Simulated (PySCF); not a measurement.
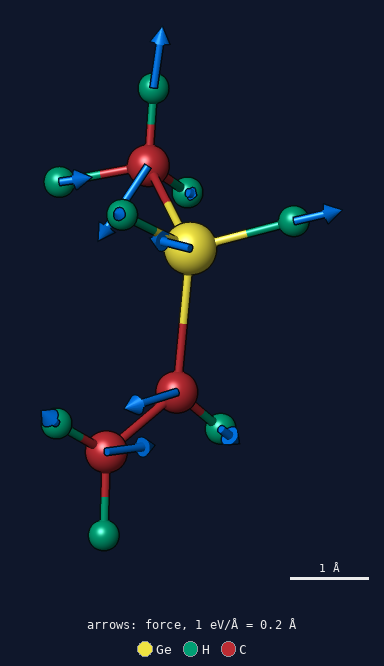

Starting geometry of C3H8Ge with the computed forces as blue arrows. A ball-and-stick model, seen from a free direction.

The start comes from GFN2-xTB. Its atoms were then displaced at random by about 0.03 Å.

These are results of PySCF 2.14.0, density-fitted response routines, PBE0-D3(BJ)/def2-SVP geometry optimisation, gas phase, not measurements. 

> Is this structure relaxed? If not, where do the atoms go?

It isn't relaxed: the largest force vector, on a C atom, is 5.97 eV/Å. The final displacements follow the starting forces only in part (cosine between the two patterns 0.71). Over 6 geometry steps the energy falls by 20.4 kcal/mol. The largest move after the best rigid fit is that of an H atom, 0.12 Å. By element the largest moves are H 0.12 Å, C 0.09 Å, Ge 0.08 Å. Near-neighbour distances that change, for instance: Ge–H 1.398 → 1.545 Å, C–H 1.195 → 1.100 Å, C–H 1.006 → 1.100 Å, C–Ge 2.035 → 1.954 Å. Among the angles between lasting bonds that change: H–Ge–C 103.7° → 109.3°, H–C–H 103.0° → 108.5°, Ge–C–H 116.0° → 110.7°.

Time and hardware: a run of the PBE0-D3(BJ)/def2-SVP geometry optimisation behind this (12 atoms in its input) took 35 s (wall time) on one thread of Intel Xeon Platinum 8488C, with a peak memory of 0.45 GiB. The host was shared, so the time is rough.
